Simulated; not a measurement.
## From PBEsol to G0W0: WSi2N4/WSi2N4 (MoSi2N4 type multilayer)

Wanted: the gap of WSi2N4/WSi2N4 (MoSi2N4 type multilayer) with a many-body correction, and the time that it takes.

Program: an electronic-structure code. Level of theory: PBEsol, then G0W0 on it, plane waves, PAW. Results are calculated unless marked as measured.

## 1. The starting structure

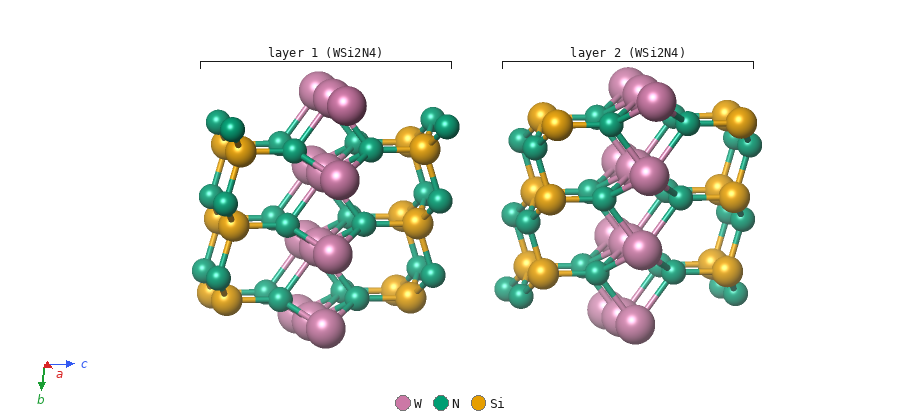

The cell as given, from the side, with the c axis across the page (tungsten pink, nitrogen teal, silicon orange). 2×3×1 cells are drawn. Bonds to atoms that aren't drawn are left out. Some periodic images of atoms are drawn too.

The cell holds 14 atoms: 2 W, 8 N and 4 Si. Cell: a = 2.910 Å, b = 2.910 Å, c = 61.400 Å, α = 90.0°, β = 90.0°, γ = 120.0°. It derives from N4Si2W1. Regions: layer 1 (WSi2N4), 7 atoms (1 W, 4 N and 2 Si); layer 2 (WSi2N4), 7 atoms (1 W, 4 N and 2 Si). Vacuum lies along c.

Coordinates:

```xyz
14
Lattice="2.9100 0.0000 0.0000 -1.4550 2.5201 0.0000 0.0000 0.0000 61.4000" Properties=species:S:1:pos:R:3
W     0.0000    0.0000   25.6500
N     0.0000    1.6801   26.9000
N     0.0000    1.6801   24.4000
Si    0.0000    1.6801   28.6500
Si    0.0000    1.6801   22.6500
N     1.4550    0.8400   29.1500
N     1.4550    0.8400   22.1500
W     0.0000    0.0000   35.7500
N     1.4550    0.8400   37.0000
N     1.4550    0.8400   34.5000
Si    1.4550    0.8400   38.7500
Si    1.4550    0.8400   32.7500
N     0.0000    1.6801   39.2500
N     0.0000    1.6801   32.2500
```

The start is a generated structure, not a measured one. At the settings of the band run the largest force is still 0.09 eV/Å. Spin-orbit coupling is left out unless a step names it. The Coulomb interaction is cut off across the vacuum.

The logs state that the PAW files were generated under PBE.

## 2. Relaxation

The structure is relaxed first.

This step: DFT, PBEsol-D3(BJ), plane waves, PAW; PAW set soft_1.

File input.yaml:

```yaml
crystal:
  lattice:
    - [2.91, 0.0, 0.0]
    - [-1.455, 2.520133925, 0.0]
    - [0.0, 0.0, 61.4]
  atoms:
    - { symbol: W, position: [0.0, 0.0, 0.417752443] }
    - { symbol: "N", position: [0.3333333333, 0.6666666667, 0.4381107492] }
    - { symbol: "N", position: [0.3333333333, 0.6666666667, 0.3973941368] }
    - { symbol: Si, position: [0.3333333333, 0.6666666667, 0.4666123779] }
    - { symbol: Si, position: [0.3333333333, 0.6666666667, 0.3688925081] }
    - { symbol: "N", position: [0.6666666667, 0.3333333333, 0.4747557003] }
    - { symbol: "N", position: [0.6666666667, 0.3333333333, 0.3607491857] }
    - { symbol: W, position: [0.0, 0.0, 0.582247557] }
    - { symbol: "N", position: [0.6666666667, 0.3333333333, 0.6026058632] }
    - { symbol: "N", position: [0.6666666667, 0.3333333333, 0.5618892508] }
    - { symbol: Si, position: [0.6666666667, 0.3333333333, 0.6311074919] }
    - { symbol: Si, position: [0.6666666667, 0.3333333333, 0.5333876221] }
    - { symbol: "N", position: [0.3333333333, 0.6666666667, 0.6392508143] }
    - { symbol: "N", position: [0.3333333333, 0.6666666667, 0.5252442997] }
  periodic: [true, true, false]
kpoints:
  mp_grid: { grid: [9, 9, 1] }
hamiltonian:
  xc: pbesol
  dispersion: d3bj
  pseudopotentials: { kind: paw, paw: { folder: soft_1 }, xc_functional: pbe }
scf:
  occupations: { method: fermi_dirac, width: 0.02 }
relax:
  f_tol: 0.01
  max_steps: 100
  cell: {}
```

On the command line:

```bash
dft run input.yaml --threads 2 --pin off --max-ram 92160MiB --backend cuda --events-out ev --progress --plain --runs-dir out --devices 1 --max-vram 13GiB
```

Numbers of over 12 decimals in the logs are rounded to 6 here.

Log:

```text
GPUs: using 1 of 1 available (devices: 1).
Engine: dft, x86_64-unknown-linux-gnu
Pseudopotentials: kind: paw
Pseudopotential: W, paw, valence charge 14, recommended cutoff 420 eV (normal), soft_1/W.paw
Pseudopotential: N, paw, valence charge 5, recommended cutoff 420 eV (normal), soft_1/N.paw
Pseudopotential: Si, paw, valence charge 4, recommended cutoff 420 eV (normal), soft_1/Si.paw
Functional definition: PBEsol
  exchange = pbesol_x
  correlation = pbesol_c
device memory: the entry about to start is reckoned to put 3.4 GiB on a device that reports 37.5 GiB free (of which the cap on the GPU budget leaves the run 13.0 GiB)
GPU FFT provider: cuFFT
GPU libraries: cuBLAS 13.8.2, cuFFT 12.4.0, cuSOLVER 12.3.4
Crystal: 14 atoms, lattice volume = 450.282 Å³
Basis set: ecut = 420 eV, 8761 PW (Γ), exchange–correlation on 40×40×864 points (8 copies of the dense FFT grid, shifted against one another)
Bands: 56, of which v1, the nominal top of the filled ones, is band 42 counted from 1 (41 counted from 0)
Symmetry: 12 space group operations
Space group: P-3m1 (ITA 164), of the structure as read, at distance tolerance 7.7e-5 Å
k-points: 12 of 81
Non-local potential: W, projectors of the file, l = 0: 3, l = 1: 2, l = 2: 2, l = 3: 1
Non-local potential: N, projectors of the file, l = 0: 2, l = 1: 2, l = 2: 1
Non-local potential: Si, projectors of the file, l = 0: 2, l = 1: 2, l = 2: 1
PAW form: soft (Blöchl's): semilocal exchange-correlation on the pseudo side does not see the compensation charge
PAW frozen core: W, regenerated for the run's functional, and the local potential with it (the file was generated under x = pbe(κ = 0.804, μ = 0.219515), c = pbe(β = 0.066725))
PAW frozen core: N, regenerated for the run's functional, and the local potential with it (the file was generated under x = pbe(κ = 0.804, μ = 0.219515), c = pbe(β = 0.066725))
PAW frozen core: Si, regenerated for the run's functional, and the local potential with it (the file was generated under x = pbe(κ = 0.804, μ = 0.219515), c = pbe(β = 0.066725))
PAW one-centre angular grid: W, 590 points (default); XC on 64 Gauss nodes
PAW one-centre angular grid: N, 110 points (default); XC on 64 Gauss nodes
PAW one-centre angular grid: Si, 110 points (default); XC on 64 Gauss nodes
Initial density: superposition of atomic densities (neutral atoms: chi_scale 0, normalization atom)
Initial wavefunctions: pseudopotential atomic-orbital guess
GPU buffer pool allocated for 172800 grid points (all kernels)
GPU transforms: local potential and band sums: pruned to the plane-wave sphere, on 20×20×432
Functional: x = pbesol(κ = 0.804, μ = 0.123457), c = pbesol(β = 0.046)
SCF iter   1: F=—  HF=-26061.019454 eV  |F-HF|=—  |Δ(HF+E_count)|=         —  Δρ=9.73e-2  dr2=4.72e1  ethr=3.10e-3  ⟨swp⟩=13.2  Hψ=5379  notcnv=0  defer=20
preconditioner: auto → Resta (q_TF=auto, 2.062 Å⁻¹)  ε∞=2.1  [insulator: Δε(μ)=2.294 eV  Ē_g=13.555 eV  σ=0.020 eV  W_gap=1.00  n_scr=40 (ndim 8)  ℏωp=14.4 eV  f_vac=0.661  D(μ)=0.00/eV (n_scr^D=0)  ε∞_Penn≈2.1  vacuum switching on, ρ_ref=1.3e-2 e/Å³]
SCF iter   2: F=—  HF=-26049.016214 eV  |F-HF|=—  |Δ(HF+E_count)|=    1.20e1  Δρ=4.30e-2  dr2=9.12e0  ethr=3.10e-3  ⟨swp⟩=5.7  Hψ=2480  notcnv=0  defer=86
SCF iter   3: F=—  HF=-26047.508384 eV  |F-HF|=—  |Δ(HF+E_count)|=    1.51e0  Δρ=1.77e-2  dr2=1.10e0  ethr=3.10e-3  ⟨swp⟩=4.9  Hψ=1728  notcnv=0  defer=96
SCF iter   4: F=—  HF=-26047.309227 eV  |F-HF|=—  |Δ(HF+E_count)|=   1.99e-1  Δρ=7.78e-3  dr2=1.60e-1  ethr=1.31e-3  ⟨swp⟩=2.8  Hψ=993  notcnv=0  defer=96
SCF iter   5: F=—  HF=-26047.307233 eV  |F-HF|=—  |Δ(HF+E_count)|=   1.99e-3  Δρ=1.52e-3  dr2=2.11e-2  ethr=1.90e-4  ⟨swp⟩=3.0  Hψ=1246  notcnv=0  defer=96
SCF iter   6: F=—  HF=-26047.304390 eV  |F-HF|=—  |Δ(HF+E_count)|=   2.84e-3  Δρ=3.51e-4  dr2=1.17e-3  ethr=2.51e-5  ⟨swp⟩=4.7  Hψ=1505  notcnv=0  defer=96
SCF iter   7: F=—  HF=-26047.304617 eV  |F-HF|=—  |Δ(HF+E_count)|=   2.27e-4  Δρ=3.45e-4  dr2=2.26e-3  ethr=1.39e-6  ⟨swp⟩=3.8  Hψ=1655  notcnv=0  defer=96
SCF iter   8: F=—  HF=-26047.304415 eV  |F-HF|=—  |Δ(HF+E_count)|=   2.02e-4  Δρ=1.23e-4  dr2=9.60e-5  ethr=1.39e-6  ⟨swp⟩=3.1  Hψ=1017  notcnv=0  defer=96
SCF iter   9: F=—  HF=-26047.304626 eV  |F-HF|=—  |Δ(HF+E_count)|=   2.11e-4  Δρ=5.61e-5  dr2=1.74e-5  ethr=1.14e-7  ⟨swp⟩=3.2  Hψ=1467  notcnv=0  defer=96
SCF iter  10: F=—  HF=-26047.304626 eV  |F-HF|=—  |Δ(HF+E_count)|=   5.27e-7  Δρ=1.24e-5  dr2=8.79e-7  ethr=2.07e-8  ⟨swp⟩=3.4  Hψ=1318  notcnv=0  defer=96
SCF iter  11: F=-26047.304626 eV  HF=-26047.304626 eV  |F-HF|=1.35e-8  |Δ(HF+E_count)|=   2.81e-7  Δρ=3.57e-6  dr2=5.52e-8  ethr=1.19e-10  ⟨swp⟩=5.7  Hψ=4168  notcnv=0
SCF 1 converged in 11 iterations: F = -26047.304626 eV  dr2 = 5.52e-8
  greatest PAW one-centre occupation: 0.999 electrons in one spin orbital (limit 2), on the W atom at site 7 (counted from 0), in its partial waves of l = 0
relax step   1: F+E_penalty+E_count = -26047.30462581 eV  Δ(F+E_penalty+E_count) = +0.000e0 eV  max|allowed force component| = 3.083e-1 eV/Å  Δτ_max = 0.0000 Å  P = -15.394 N/m  Ω = 450.282 Å³  fix = [c, alpha, beta]  reactions: c +0.000 N/m  (11 SCF iters, dr2 threshold 1.00e-7 eV, accepted)
[...]
relax step   6: F+E_penalty+E_count = -26047.43686917 eV  Δ(F+E_penalty+E_count) = -4.406e-4 eV  max|allowed force component| = 1.034e-2 eV/Å  Δτ_max = 0.0077 Å  P = +0.068 N/m  Ω = 442.476 Å³  energy of the carried Pulay correction = +4.630e-3 eV  fix = [c, alpha, beta]  reactions: c +0.000 N/m  (6 SCF iters, dr2 threshold 6.60e-7 eV, accepted)
relax step   7: F+E_penalty+E_count = -26047.43685749 eV  Δ(F+E_penalty+E_count) = +1.168e-5 eV  max|allowed force component| = 3.973e-3 eV/Å  Δτ_max = 0.0013 Å  P = +0.007 N/m  Ω = 442.513 Å³  energy of the carried Pulay correction = +4.608e-3 eV  fix = [c, alpha, beta]  reactions: c +0.000 N/m  (7 SCF iters, dr2 threshold 6.68e-9 eV, accepted)
relax step   8: F+E_penalty+E_count = -26047.43267109 eV  Δ(F+E_penalty+E_count) = +4.186e-3 eV  max|allowed force component| = 3.879e-3 eV/Å  Δτ_max = 0.0000 Å  P = -0.118 N/m  Ω = 442.513 Å³  fix = [c, alpha, beta]  reactions: c -0.000 N/m  stress off target by 1.18e-1 N/m on what of the cell is left free  SCF on the basis re-selected at this cell (its energy is not comparable with the rows above)  (8 SCF iters)
relax step   9: F+E_penalty+E_count = -26047.43270835 eV  Δ(F+E_penalty+E_count) = -3.726e-5 eV  max|allowed force component| = 1.645e-3 eV/Å  Δτ_max = 0.0008 Å  P = -0.017 N/m  Ω = 442.458 Å³  energy of the carried Pulay correction = +3.292e-5 eV  fix = [c, alpha, beta]  reactions: c -0.000 N/m  (6 SCF iters, dr2 threshold 4.73e-9 eV, accepted)
relax step  10: F+E_penalty+E_count = -26047.43266108 eV  Δ(F+E_penalty+E_count) = +4.728e-5 eV  max|allowed force component| = 1.667e-3 eV/Å  Δτ_max = 0.0000 Å  P = -0.018 N/m  Ω = 442.458 Å³  fix = [c, alpha, beta]  reactions: c -0.000 N/m  stress off target by 1.78e-2 N/m on what of the cell is left free  SCF on the basis re-selected at this cell (its energy is not comparable with the rows above)  (7 SCF iters)
basis re-selected at this cell: Δ(F+E_penalty+E_count) = +4.728e-5 eV, ΔP = -0.001 N/m vs the last step (what re-selecting the basis moved, of the pressure what is left beyond the Pulay correction that the steps carried, after the strain that the cell walked since its last selection, with what the two solves' SCF thresholds leave and, on support functions, any second-order correction that the steps lacked; it is no m [...]
SCF converged after 7 iterations
Free energy (F): -26047.432661 eV
Harris-Foulkes:  -26047.432661 eV  (|F-HF|=7.57e-10)
Internal energy: -26047.432661 eV  (E = F + TS)
E sigma→0 (E₀):  -26047.432661 eV
Fermi energy:    -4.107233 eV
--- Per-component energies (eV) ---
  E_band       = -1731.816050
  E_kinetic    = 2077.183030
  E_local      = -821961.999274  (includes V_loc(G=0)·N_el)
  E_nonlocal   = 320.491861
  E_hartree    = 409800.481739
  E_xc         = -1237.964290
  E_vxc        = -1268.184466  (∫ρ·V_xc dr)
  E_paw        = -19881.978270  (= ΣΔE_a)
  E_vpaw       = -500.278238  (= ΣTr[D̂ρ^β])
  E_aug_tail   = 0.007234  (compensation charges beyond the density's cutoff)
  E_ewald      = 404838.848987
  E_disp       = -3.298428  (pairwise vdW)
  E_core_change = 0.794749  (= ΣΔE_core)
  E_smearing   = -0.000000  (= −TS)
  E_closure    = 0.000000  (closes the sum)
  Σ components = -26047.432661   (vs F -26047.432661, Δ=0.00e0)
--- Forces (eV/Å), atoms counted from 1 ---
  atom   1  W      0.00000000     0.00000000    -0.00021508
  atom   2  N     -0.00000000    -0.00000000    -0.00166695
  atom   3  N      0.00000000    -0.00000000     0.00079982
  atom   4  Si     0.00000000    -0.00000000     0.00052326
  atom   5  Si     0.00000000    -0.00000000    -0.00020615
  atom   6  N      0.00000000     0.00000000     0.00017452
  atom   7  N      0.00000000     0.00000000     0.00040494
  atom   8  W      0.00000000    -0.00000000     0.00021508
  atom   9  N      0.00000000     0.00000000    -0.00079982
  atom  10  N      0.00000000     0.00000000     0.00166695
  atom  11  Si     0.00000000     0.00000000     0.00020615
  atom  12  Si    -0.00000000     0.00000000    -0.00052326
  atom  13  N     -0.00000000    -0.00000000    -0.00040494
  atom  14  N     -0.00000000    -0.00000000    -0.00017452
  max |Σ_I F_I| component: 3.82e-17 eV/Å
--- 2D stress c σ (N/m, compression-positive) ---
       -0.017809      -0.000000      -0.000000
        0.000000      -0.017809      -0.000000
       -0.000000      -0.000000      -0.000000
  P = ½ c Tr σ = -0.0178 N/m
--- Band table (eV; the first three rows and the last of 12) ---
  k-point 0: bands = [... 38 lower, -8.0568, -7.3992, -5.2072, -5.0866, -2.2199, -2.2199, -2.2182, -2.2182, ... 10 higher]
  k-point 1: bands = [... 38 lower, -7.7983, -7.3801, -5.4846, -5.4359, -2.4481, -2.3524, -2.2160, -2.2153, ... 10 higher]
  k-point 2: bands = [... 38 lower, -7.9378, -7.4718, -6.2974, -6.2758, -2.2935, -2.1761, -2.1185, -2.1163, ... 10 higher]
  k-point 11: bands = [... 38 lower, -7.7936, -7.7936, -5.5333, -5.5333, -3.1015, -3.0987, -0.3759, -0.3759, ... 10 higher]
  ° read free of the cell's end (the report's vacuum.weakly_bound_levels)
--- Relaxed structure (8 steps of the walk, 8 accepted, 2 SCFs on fresh bases) ---
  F+E_penalty+E_count = -26047.43266108 eV   max|allowed force component| = 1.667e-3 eV/Å   (the final SCF, on the basis selected at the relaxed cell)
  cell:  # Å, volume = 442.4575 Å³
    - [2.884605, 0.0, 0]
    - [-1.442302, 2.498141, 0]
    - [0, 0, 61.4]
  atoms:
    - { symbol: W, position: [0, 0, 0.421777] }
    - { symbol: N, position: [0.333333, 0.666667, 0.441987] }
    - { symbol: N, position: [0.333333, 0.666667, 0.401547] }
    - { symbol: Si, position: [0.333333, 0.666667, 0.470218] }
    - { symbol: Si, position: [0.333333, 0.666667, 0.373288] }
    - { symbol: N, position: [0.666667, 0.333333, 0.478290] }
    - { symbol: N, position: [0.666667, 0.333333, 0.365029] }
    - { symbol: W, position: [0, 0, 0.578223] }
    - { symbol: N, position: [0.666667, 0.333333, 0.598453] }
    - { symbol: N, position: [0.666667, 0.333333, 0.558013] }
    - { symbol: Si, position: [0.666667, 0.333333, 0.626712] }
    - { symbol: Si, position: [0.666667, 0.333333, 0.529782] }
    - { symbol: N, position: [0.333333, 0.666667, 0.634971] }
    - { symbol: N, position: [0.333333, 0.666667, 0.521710] }
```

Wall time 32 s (1 × NVIDIA H100 80GB HBM3 (shared by 6 runs) with 2 threads of AMD EPYC 7R13 (Zen 3), shared host); peak memory 1 GiB.

Step by step:

```csv
step,energy less that of the first step (eV),largest force component (eV/Å),volume (Å³)
1,0.0000,0.3083,450.28
2,-0.1166,0.2528,443.60
3,-0.1292,0.1793,442.06
4,-0.1315,0.0838,442.34
5,-0.1318,0.1028,442.36
6,-0.1322,0.0103,442.48
7,-0.1322,0.0040,442.51
8*,-0.1280,0.0039,442.51
9,-0.1281,0.0016,442.46
10*,-0.1280,0.0017,442.46
```

Relaxation steps marked * repeat the geometry before them on a plane-wave basis chosen anew for their cell, so energy and pressure can jump there.

Forces are held to the 12 operations that the run works with; a distortion that breaks them can't arise in this run.

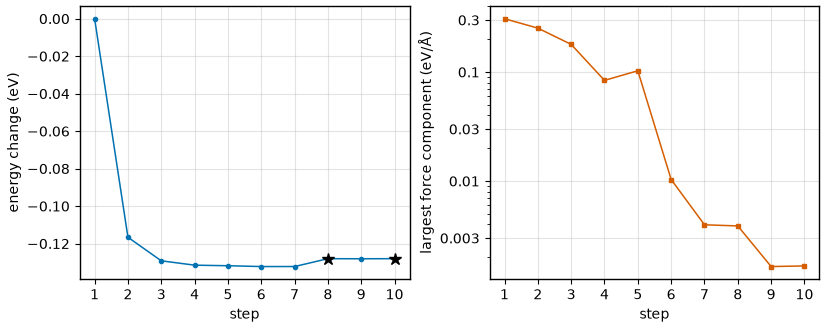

Energy and largest force along the relaxation. Stars mark steps on a basis chosen anew.

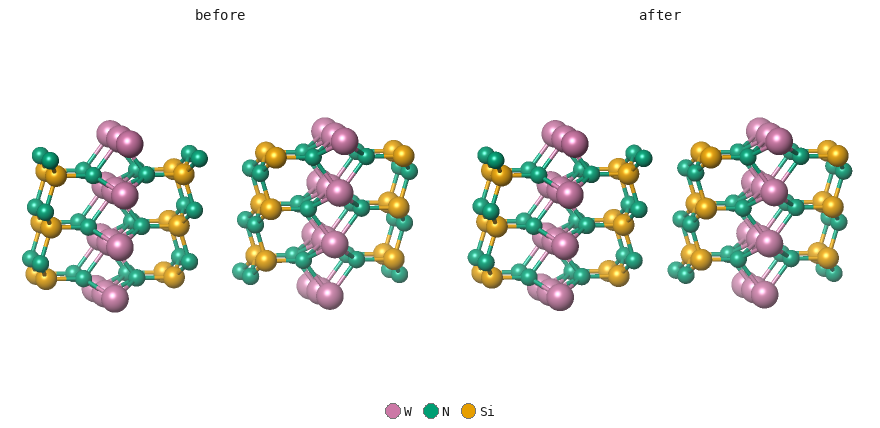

Before and after, at one scale. Bonds to atoms that aren't drawn are left out.

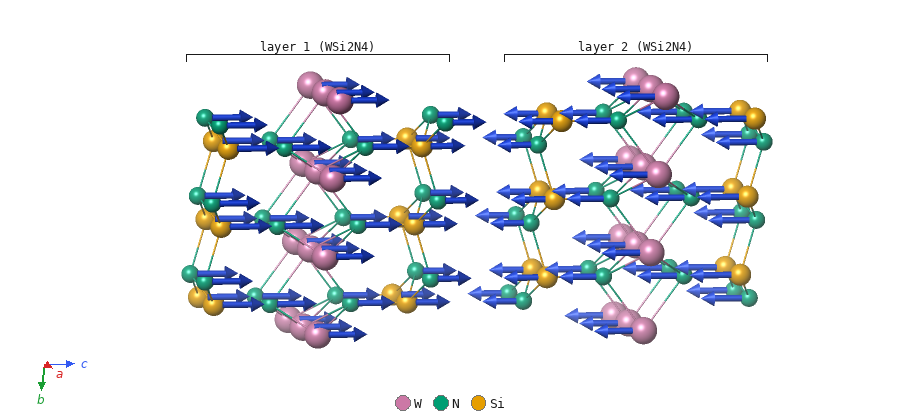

Displacements in the relaxation, exaggerated, measured against the changing cell; the longest in the cell stands for 0.27 Å. Bonds to atoms that aren't drawn are left out. 2×3×1 cells are drawn. Some periodic images of atoms are drawn too.

```csv
cell as run,before,after,change
a (Å),2.910,2.885,-0.9 %
b (Å),2.910,2.885,-0.9 %
```

The atoms that moved most (Å, along periodic axes as changes of fractional coordinates times the final cell, across vacuum about the mean position):

```
atom     dx     dy      dz  length
Si11  0.000  0.000  -0.270   0.270
 Si5  0.000  0.000   0.270   0.270
 N13  0.000  0.000  -0.263   0.263
  N7  0.000  0.000   0.263   0.263
  N3  0.000  0.000   0.255   0.255
  N9  0.000  0.000  -0.255   0.255
  W8  0.000  0.000  -0.247   0.247
  W1  0.000  0.000   0.247   0.247
```

The relaxed structure:

```xyz
14
Lattice="2.8846 0.0000 0.0000 -1.4423 2.4981 0.0000 0.0000 0.0000 61.4000" Properties=species:S:1:pos:R:3
W     0.0000    0.0000   25.8971
N     0.0000    1.6654   27.1380
N     0.0000    1.6654   24.6550
Si    0.0000    1.6654   28.8714
Si    0.0000    1.6654   22.9199
N     1.4423    0.8327   29.3670
N     1.4423    0.8327   22.4128
W     0.0000    0.0000   35.5029
N     1.4423    0.8327   36.7450
N     1.4423    0.8327   34.2620
Si    1.4423    0.8327   38.4801
Si    1.4423    0.8327   32.5286
N     0.0000    1.6654   38.9872
N     0.0000    1.6654   32.0330
```

The program's warnings for this run: band table not solved further.

[end of part 1 of 3]

[Paths, hosts, dates, memory and timing lines, banners, echoed tables and standing remarks are left out of the program output.]

[Logs are printed without paths, hosts, clocks, repeated set-up lines and the standing remarks that a program may print on its own settings, such as how far it seeks lower states.]

[Runs of the session that timed out or met a known fault of the program may be left out.]

[Cells called generated may have been cut or substituted from an entry of the Crystallography Open Database or the Materials Project.]

[Hosts, paths, dates, database ids (printed as entryN), source tags and the programs' standing remarks are cut or masked in the printed files.]
